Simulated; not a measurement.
# LaBi (honeycomb monolayer): band edges against the vacuum level, part 2 of 2

Aim: where the band edges of LaBi (honeycomb monolayer) lie below the vacuum, level by level.

Density functionals and G0W0, plane waves, PAW, Coulomb interaction cut off across the vacuum. Known limits of the many-body steps: not at the basis limit; f levels unsure; coarse mesh for a sheet; no spin-orbit coupling.

So far. Step 4 (PBE0, 3×3×1 mesh): The gap stands +1.32 eV against PBE, and the valence top moves to (0.500, 0.000, 0.000). Step 5 (G0W0@PBE, 141 bands, 3×3×1 mesh): The gap on the mesh goes from 1.28 eV to 2.55 eV, a correction of +1.27 eV. Between the two edge states, bare exchange in place of the xc potential would open the gap by 6.33 eV, and correlation takes back 5.06 eV.

### Step 6. G0W0@PBE, 375 bands, 3×3×1 mesh

Level of this step: G0W0 on PBE, plane waves, PAW.

Bands and screening cutoff are moved together, since each hides the error of the other.

input.yaml

```yaml
crystal:
  lattice:
    - [5.4052815204, 0.0, 0.0]
    - [-2.7026407602, 4.6811111113, 0.0]
    - [0.0, 0.0, 23.2]
  atoms:
    - { symbol: La, position: [0.3333333333, 0.6666666667, 0.4995783289] }
    - { symbol: Bi, position: [0.6666666667, 0.3333333333, 0.5004216711] }
  periodic: [true, true, false]
kpoints:
  mp_grid: { grid: [3, 3, 1] }
hamiltonian:
  xc: pbe
scf:
  occupations: { method: fixed }
gw:
  n_empty_bands: 362
  ecut_chi: 42.0
  qp_bands: [v2, c2]
  qp_kpoints: band_edges
  screening: { model: contour_deformation }
```

Command:

```console
> dft run input.yaml --threads 4 --pin off --max-ram 13824MiB --backend cpu --events-out ev --progress --plain --runs-dir out
```

Numbers of over 12 decimals in the logs are rounded to 6 here.

Output:

```text
[...]
Crystal: 2 atoms, lattice volume = 587.023 Å³
Basis set: ecut = 420 eV, 11447 PW (Γ)
Bands: 17, of which v1, the nominal top of the filled ones, is band 13 counted from 1 (12 counted from 0)
Symmetry: 6 space group operations
[...]
k-points: 3 of 9 (time reversal used)
[...]
1    15     -2.3494   -19.6000    -9.2190   -33.0570  0.5133     0.8428     1.8885  root ?
     2    12     -4.4443   -12.1121     0.8521   -10.7189  0.6903    -5.0010    -4.9854  root
     2    13     -4.0227   -13.5749     1.0621   -12.0240  0.7112    -4.5224    -4.5114  root
     2    14     -2.4401    -7.8548    -3.7869   -12.5284  0.6805    -1.4974    -1.5534  root
     2    15     -2.4207    -7.9789    -3.9637   -12.8743  0.6748    -1.4226    -1.4890  root
[key lines of the parts left out:]
SCF converged after 8 iterations
Free energy (F): -18646.610167 eV
Fermi energy:    -4.022652 eV
```

The job ended after 62 s (4 threads of Arm Neoverse V1, shared host; peak memory 3.5 GiB; 3.8 min of CPU time).

This step gave:

* bands summed: 375
* plane waves in the screening matrix: 355
* G0W0 gap on the mesh: 2.627 eV
* k of the valence top: 0.3333, 0.3333, 0
* k of the conduction bottom: 0, 0, 0
* starting gap on the mesh: 1.284 eV
* least direct G0W0 gap on the computed points: 2.816 eV

Against the run with 3×3×1 mesh, 128 empty bands, screening to 21 eV, the gap moves by +0.08 eV.

### Step 7. G0W0@PBE, 793 bands, 3×3×1 mesh

input.yaml, as its differences from that of step 6:

```diff
@@ -15,5 +15,6 @@
   occupations: { method: fixed }
+  convergence: { dr2_threshold: 1.0e-10 }
 gw:
-  n_empty_bands: 362
-  ecut_chi: 42.0
+  n_empty_bands: 780
+  ecut_chi: 70.0
   qp_bands: [v2, c2]
```

Output:

```text
[...]
Crystal: 2 atoms, lattice volume = 587.023 Å³
Basis set: ecut = 420 eV, 11447 PW (Γ)
Bands: 17, of which v1, the nominal top of the filled ones, is band 13 counted from 1 (12 counted from 0)
Symmetry: 6 space group operations
[...]
k-points: 3 of 9 (time reversal used)
[...]
1    15     -2.3492   -19.5998   -11.6714   -33.0567  0.4988     0.3853    -0.5638  root ?
     2    12     -4.4441   -12.1120     0.7033   -10.7188  0.6886    -5.1606    -5.1339  root
     2    13     -4.0225   -13.5748     0.8830   -12.0239  0.7085    -4.7120    -4.6905  root
     2    14     -2.4400    -7.8531    -3.9457   -12.5263  0.6766    -1.6773    -1.7125  root
     2    15     -2.4205    -7.9805    -4.1225   -12.8760  0.6706    -1.6049    -1.6475  root
[key lines of the parts left out:]
SCF converged after 10 iterations
Free energy (F): -18646.610167 eV
Fermi energy:    -4.022483 eV
```

Elapsed: 5 min, on 4 threads; peak memory 8.5 GiB; 19 min of CPU time.

This step gave:

| Quantity | Value |
| --- | --- |
| bands summed | 793 |
| plane waves in the screening matrix | 799 |
| G0W0 gap on the mesh | 2.703 eV |
| k of the valence top | 0.3333, 0.3333, 0 |
| k of the conduction bottom | 0, 0, 0 |
| starting gap on the mesh | 1.284 eV |
| least direct G0W0 gap on the computed points | 2.853 eV |

Against the run with 3×3×1 mesh, 362 empty bands, screening to 42 eV, the gap moves by +0.08 eV.

### Step 8. G0W0@PBE, 1447 bands, 3×3×1 mesh

input.yaml, as its differences from that of step 7:

```diff
@@ -15,6 +15,5 @@
   occupations: { method: fixed }
-  convergence: { dr2_threshold: 1.0e-10 }
 gw:
-  n_empty_bands: 780
-  ecut_chi: 70.0
+  n_empty_bands: 1434
+  ecut_chi: 105.0
   qp_bands: [v2, c2]
```

Output:

```text
[...]
Crystal: 2 atoms, lattice volume = 587.023 Å³
Basis set: ecut = 420 eV, 11447 PW (Γ)
Bands: 17, of which v1, the nominal top of the filled ones, is band 13 counted from 1 (12 counted from 0)
Symmetry: 6 space group operations
[...]
k-points: 3 of 9 (time reversal used)
[...]
1    15     -2.3494   -19.6000    -9.6440   -33.0570  0.4897     0.1285     1.4635  root ?
     2    12     -4.4443   -12.1121     0.6169   -10.7189  0.6880    -5.2557    -5.2206  root
     2    13     -4.0227   -13.5749     0.7735   -12.0240  0.7075    -4.8308    -4.8001  root
     2    14     -2.4401    -7.8548    -4.0448   -12.5284  0.6740    -1.7857    -1.8113  root
     2    15     -2.4207    -7.9789    -4.2214   -12.8743  0.6678    -1.7153    -1.7467  root
[key lines of the parts left out:]
SCF converged after 8 iterations
Free energy (F): -18646.610167 eV
Fermi energy:    -4.022652 eV
```

Wall time 14 min (4 threads); peak memory 7.4 GiB; 57 min of CPU time.

This step gave:

| Item | Value |
| --- | --- |
| bands summed | 1447 |
| plane waves in the screening matrix | 1449 |
| G0W0 gap on the mesh | 2.753 eV |
| k of the valence top | 0.3333, 0.3333, 0 |
| k of the conduction bottom | 0, 0, 0 |
| starting gap on the mesh | 1.284 eV |
| least direct G0W0 gap on the computed points | 2.878 eV |

Against the run with 3×3×1 mesh, 780 empty bands, screening to 70 eV, the gap moves by +0.05 eV.

### Step 9. Edges on one scale

Energies in eV below the vacuum level of the top face. Times are wall times on 4 threads of Arm Neoverse V1, shared host, good to a factor of about two.

```csv
level,mesh,ionisation potential,electron affinity,difference,time
PBE,3×3×1,4.03,2.77,1.27,5.2 s
HSE06,3×3×1,4.47,2.54,1.93,61 s
PBE0,3×3×1,4.79,2.20,2.58,58 s
"G0W0@PBE, 141 bands",3×3×1,4.29,1.74,2.55,13 s
"G0W0@PBE, 375 bands",3×3×1,4.54,1.91,2.63,62 s
"G0W0@PBE, 793 bands",3×3×1,4.72,2.02,2.70,5 min
"G0W0@PBE, 1447 bands",3×3×1,4.83,2.07,2.75,14 min
```

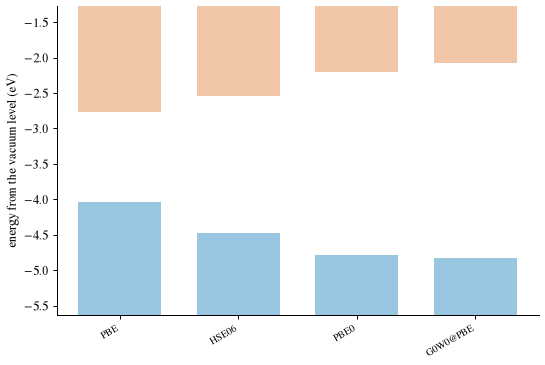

Valence (lower) and conduction (upper) bands against the vacuum level.

### Step 10. Outcome

```yaml
pbe: IP 4.03 eV, EA 2.77 eV
hse06: IP 4.47 eV, EA 2.54 eV
pbe0: IP 4.79 eV, EA 2.20 eV
g0w0_pbe_1447_bands_short_of_the_band_limit: IP 4.83 eV, EA 2.07 eV
estimated_g0w0_limit: IP 4.96 eV, EA 2.15 eV
known_limits: not at the basis limit; f levels unsure; coarse mesh for a sheet; no spin-orbit coupling
```

What this shows: From 141 to 1447 bands the ionisation potential grows by +0.54 eV while the gap changes by +0.20 eV. A line in one over the bands estimates limits of 4.96 eV and 2.15 eV; the pair below gives 4.88 eV for the first, so the estimate is still climbing and is likely low. The sheet has a dipole: the vacuum levels of its two faces differ (by 0.06 eV in one of the runs), so the bottom face's values shift. Absolute G0W0 levels, the valence edge above all, usually converge more slowly with bands than the gap, and all values hold for this one mesh. Where an edge is built on 6p states of lead, bismuth or thallium, scalar-relativistic gaps usually stand too wide, by a few tenths to over one eV. Empty 4f levels lie among the conduction bands. Their place in the start is unsure; it enters the screening, and the edge itself where they lie low. The mesh in the plane is coarse for a sheet; gap and any exciton binding can still move on denser ones. The many-body steps are scalar-relativistic: spin-orbit coupling is not in them.

[Paths, hosts, dates, memory and timing lines, banners, echoed tables and standing remarks are left out of the program output.]

[Logs are printed without paths, hosts, clocks, repeated set-up lines and the standing remarks that a program may print on its own settings, such as how far it seeks lower states.]

[Runs of the session that timed out or met a known fault of the program may be left out.]

[Cells called generated may have been cut or substituted from an entry of the Crystallography Open Database or the Materials Project.]

[Hosts, paths, dates, database ids (printed as entryN), source tags and the programs' standing remarks are cut or masked in the printed files.]
